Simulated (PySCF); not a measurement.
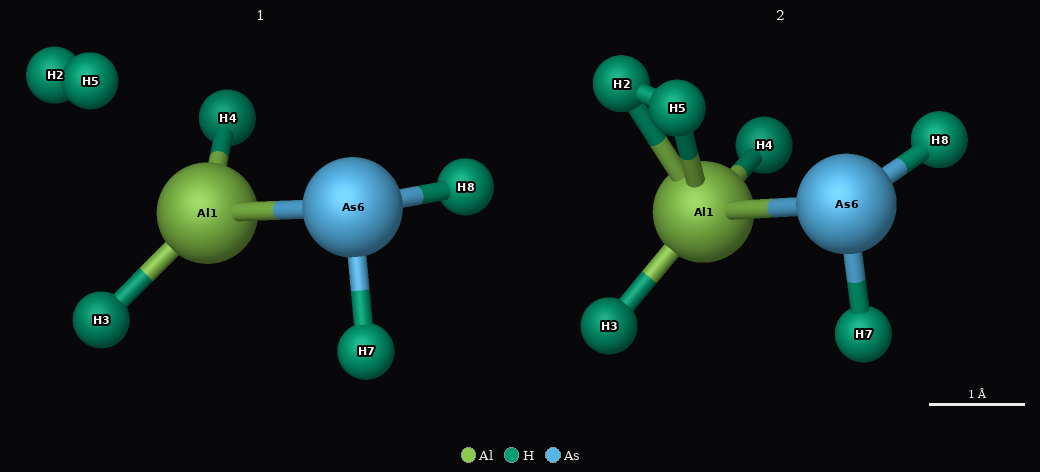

Two geometries of AlAsH6 (started from a transition state, displaced along its imaginary mode), drawn at one scale. One is the start of a relaxation, the other its converged end. A ball-and-stick model, seen at a tilt.

Theory: RKS PBE0-D4/def2-TZVP, density fitting in PySCF 2.14.0. 

Which geometry has the lower energy?

Structure 1 is the relaxed one. The atom that moves furthest after the best rigid fit is H5 (0.77 Å). Largest moves by element: H 0.77 Å, As 0.33 Å, Al 0.26 Å. Among the contacts that change: H5–As6 2.222 → 3.142 Å, Al1–H5 1.715 → 2.236 Å, Al1–H2 1.827 → 2.243 Å, Al1–As6 2.631 → 2.444 Å. Bonds break: Al1–H5 (1.72 → 2.24 Å). Among the angles between lasting bonds that change: Al1–As6–H7 71.2° → 90.5°, Al1–As6–H8 82.3° → 90.9°, H3–Al1–As6 111.1° → 119.4°. Among other motions, groups turn about Al1–As6 by about 25°. The energy falls by 75.1 kJ/mol in 22 geometry steps.

Time and hardware: a run of the PBE0-D4/def2-TZVP calculation behind this (8 atoms in its input) took 3.3 min of wall time on 4 threads of Intel Xeon Platinum 8175M. The host was shared with other jobs, which can slow a run.
